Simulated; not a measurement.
# CdTe16Pb15: band edges up the ladder

Aim: the gap, band edges and levels at named points of CdTe16Pb15.

Computed with an electronic-structure code (DFT PBEsol, scalar-relativistic, plane waves, PAW, unless a step's input says otherwise).

That is the level of the relaxation; later steps name their own.

### Step 1. The system as given

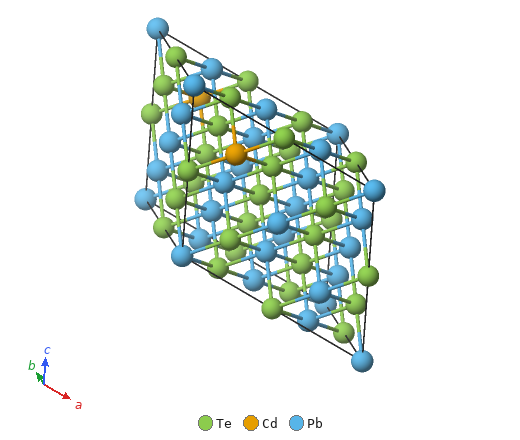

The starting structure, seen slightly off an axis (tellurium green, cadmium amber, lead blue). Atoms on the faces are drawn again on the opposite ones.

As a file:

```cif
data_structure
_symmetry_space_group_name_H-M 'Im-3m'
_symmetry_Int_Tables_number 229
_cell_length_a 12.9175
_cell_length_b 12.9175
_cell_length_c 12.9175
_cell_angle_alpha 90.000
_cell_angle_beta 90.000
_cell_angle_gamma 90.000
_cell_volume 2155.44
loop_
_atom_site_label
_atom_site_type_symbol
_atom_site_symmetry_multiplicity
_atom_site_Wyckoff_symbol
_atom_site_fract_x
_atom_site_fract_y
_atom_site_fract_z
_atom_site_occupancy
Te1 Te 8 c 0.75000 0.75000 0.75000 1
Te2 Te 12 e 0.00000 0.75000 0.00000 1
Te3 Te 12 d 0.50000 0.00000 0.75000 1
Cd1 Cd 2 a 0.50000 0.50000 0.50000 1
Pb1 Pb 24 h 0.75000 0.50000 0.75000 1
Pb2 Pb 6 b 0.50000 0.00000 0.50000 1
```

### Step 2. A first look at the start

Input file input.yaml:

```yaml
crystal:
  lattice:
    - [-6.45875, 6.45875, -6.45875]
    - [6.45875, 6.45875, 6.45875]
    - [6.45875, -6.45875, -6.45875]
  atoms:
    - { symbol: Te, position: [0.25, 0.5, 0.75] }
    - { symbol: Te, position: [0.0, 0.75, 0.75] }
    - { symbol: Te, position: [0.5, 0.5, 0.5] }
    - { symbol: Te, position: [0.75, 0.0, 0.75] }
    - { symbol: Te, position: [0.25, 0.75, 0.5] }
    - { symbol: Te, position: [0.5, 0.25, 0.75] }
    - { symbol: Te, position: [0.0, 0.0, 0.5] }
    - { symbol: Te, position: [0.75, 0.5, 0.25] }
    - { symbol: Te, position: [0.5, 0.75, 0.25] }
    - { symbol: Te, position: [0.75, 0.25, 0.5] }
    - { symbol: Te, position: [0.0, 0.5, 0.0] }
    - { symbol: Te, position: [0.25, 0.0, 0.25] }
    - { symbol: Te, position: [0.0, 0.25, 0.25] }
    - { symbol: Te, position: [0.75, 0.75, 0.0] }
    - { symbol: Te, position: [0.5, 0.0, 0.0] }
    - { symbol: Te, position: [0.25, 0.25, 0.0] }
    - { symbol: Cd, position: [0.25, 0.0, 0.75] }
    - { symbol: Pb, position: [0.0, 0.25, 0.75] }
    - { symbol: Pb, position: [0.5, 0.0, 0.5] }
    - { symbol: Pb, position: [0.75, 0.5, 0.75] }
    - { symbol: Pb, position: [0.25, 0.25, 0.5] }
    - { symbol: Pb, position: [0.5, 0.75, 0.75] }
    - { symbol: Pb, position: [0.0, 0.5, 0.5] }
    - { symbol: Pb, position: [0.75, 0.0, 0.25] }
    - { symbol: Pb, position: [0.5, 0.25, 0.25] }
    - { symbol: Pb, position: [0.75, 0.75, 0.5] }
    - { symbol: Pb, position: [0.0, 0.0, 0.0] }
    - { symbol: Pb, position: [0.25, 0.5, 0.25] }
    - { symbol: Pb, position: [0.0, 0.75, 0.25] }
    - { symbol: Pb, position: [0.75, 0.25, 0.0] }
    - { symbol: Pb, position: [0.5, 0.5, 0.0] }
    - { symbol: Pb, position: [0.25, 0.75, 0.0] }
basis:
  ecutwfc: 420
kpoints:
  mp_grid: { grid: [2, 2, 2] }
hamiltonian:
  xc: pbesol
scf:
  occupations: { method: gaussian, width: 0.1 }
output:
  forces: true
  stress: true
  eigenvalues: true
```

The run is started by

```console
> dft run input.yaml --threads 8 --pin off --max-ram 22528MiB --backend cpu --events-out ev --progress --plain --runs-dir out
```

Output, shortened:

```text
Warning: RAYON_NUM_THREADS=8 ignored (pool sized by the plan → 8); use --threads N
[...]
Pseudopotentials: kind: paw
Pseudopotential: Te, paw, valence charge 16, recommended cutoff 420 eV (normal), Te.paw
Pseudopotential: Cd, paw, valence charge 20, recommended cutoff 420 eV (normal), Cd.paw
Pseudopotential: Pb, paw, valence charge 14, recommended cutoff 420 eV (normal), Pb.paw
Functional definition: PBEsol
[...]
Crystal: 32 atoms, lattice volume = 1077.719 Å³
Basis set: ecut = 420 eV, 21001 PW (Γ), exchange–correlation on 150×150×150 points (8 copies of the dense FFT grid, shifted against one another)
Bands: 292, of which v1, the nominal top of the filled ones, is band 243 counted from 1 (242 counted from 0)
[...]
E sigma→0 (E₀):  -294943.393373 eV
Entropy (-TS):   -0.000001 eV (-0.000 meV/atom)
Fermi energy:    8.846266 eV
[...]
--- Forces (eV/Å), atoms counted from 1 ---
  atom   1  Te    -0.00000000    -0.00000000    -0.00000000
  atom   2  Te    -0.00000000     0.35349174     0.00000000
  atom   3  Te    -0.00000000    -0.00000000    -0.00000000
  atom   4  Te    -0.00000000    -0.00000000    -0.00000000
  atom   5  Te     0.35349174     0.00000000    -0.00000000
  atom   6  Te     0.00000000    -0.35349174    -0.00000000
  atom   7  Te    -0.00000000    -0.00000000    -0.35349174
  atom   8  Te    -0.00000000    -0.00000000    -0.00000000
[...]
--- Stress (GPa, compression-positive) ---
       -0.731776       0.000000      -0.000000
        0.000000      -0.731776       0.000000
       -0.000000       0.000000      -0.731776
  P = ⅓ Tr σ = -0.7318 GPa (-7.318 kbar)
--- Band table (eV) ---
[...]
```

Wall time 5.5 s (8 threads of Intel Xeon 6975P-C (Granite Rapids), shared host); peak memory 4.3 GiB.

From the probe: pressure -0.7 GPa, largest force 0.35 eV/Å, gap on this mesh 0.65 eV. By this gap the next run takes a mesh of 4×4×4 and a smearing of 0.02 eV.

(Part 1 of 3 ends here.)
